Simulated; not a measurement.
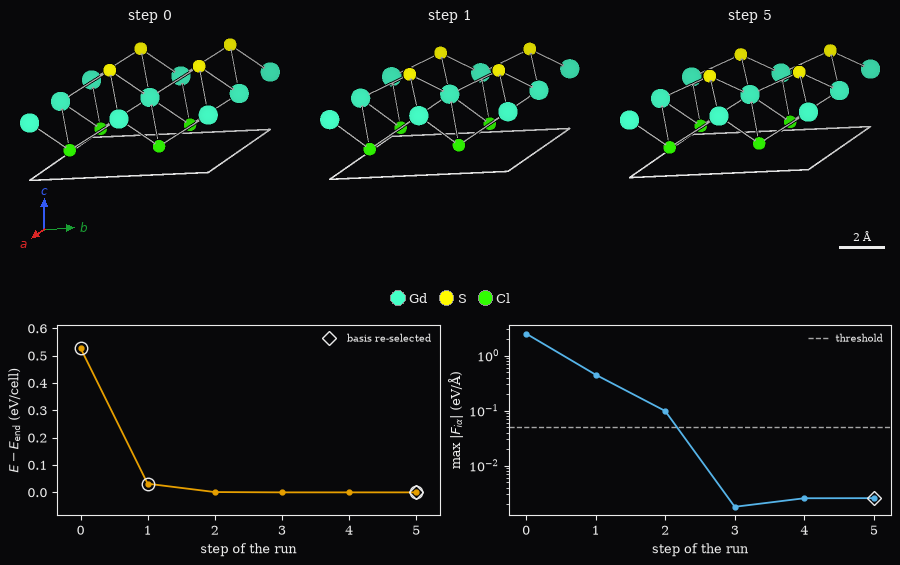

Frames of a relaxation of a slab of composition GdSCl (coarse preliminary run), marked on the history of the run. Style: ball-and-stick. Shown: the 2 × 2 repeat of the cell, outlined in the plane, without the vacuum, slightly off an axis.

These are results of DFT PBE+D3(BJ), scalar-relativistic, plane waves, PAW, not measurements.

Input file:
```yaml
crystal:
  lattice:
    - [4.04490112, 0.0, 0.0]
    - [-2.02245056, 3.5029871257, 0.0]
    - [0.0, 0.0, 32.0]
  atoms:
    - { symbol: Gd, position: [0.0, 0.0, 0.5], spin: 7.6 }
    - { symbol: S, position: [0.3333333333, 0.6666666667, 0.5514674251] }
    - { symbol: Cl, position: [0.6666666667, 0.3333333333, 0.4485325749] }
  periodic: [true, true, false]
basis:
  ecutwfc: 420
kpoints:
  mp_grid: { grid: [6, 6, 1] }
hamiltonian:
  xc: pbe
  dispersion: d3bj
scf:
  occupations: { method: gaussian, width: 0.1 }
  lower_state_search: "off"
output:
  forces: true
  stress: true
  eigenvalues: true
  populations: true
magnetization:
  spin_polarized: true
relax:
  adjacent_minimum: "off"
  f_tol: 0.05
  max_steps: 80
  cell: { stress_2d_tol: 0.02 }
```

Launched with:
```bash
dft run input.yaml --threads 4 --pin off --max-ram 10240MiB --backend cpu --events-out ev --progress --plain --runs-dir out
```

What happens along the run?

Answer. The energy falls by 0.528 eV per cell of the calculation in 4 accepted moves (5 points after the start). Largest force component: 2.5 eV/Å at the start, 0.0026 eV/Å at the end. At 1 point the geometry stayed and the basis and grid were re-selected for the new cell (energy shift of less than 0.05 meV per cell of the calculation at most each time). The atom that moves furthest relative to the cell and the layer's centre is S2 (0.27 Å along the normal (−c)). Largest moves by element: S 0.27 Å, Gd 0.14 Å, Cl 0.13 Å. In the plane the drawn cell goes a 8.090 → 8.101 Å (+0.1 %), b 8.090 → 8.101 Å (+0.1 %). Near-neighbour distances that change, for instance: Gd1–S2 2.858 → 2.648 Å, Gd1–Cl3 2.858 → 2.862 Å. Among the angles between lasting bonds that change: S2–Gd1–S2 90.1° → 99.8°, Gd1–S2–Gd1 90.1° → 99.8°, S2–Gd1–Cl3 180.0° → 172.7°. From step 0 to 1: S2 moves most (0.19 Å), energy −0.497 eV per cell of the calculation. From step 1 to 5: Cl3 moves most (0.09 Å), energy −31.7 meV per cell of the calculation.

Timing: the PBE+D3(BJ) cell relaxation behind this (3 atoms in its input) needed 32 s (wall time) on 4 threads of Arm Neoverse V1, with a peak memory of 0.84 GiB. The host was shared with other jobs. The program was a development build.
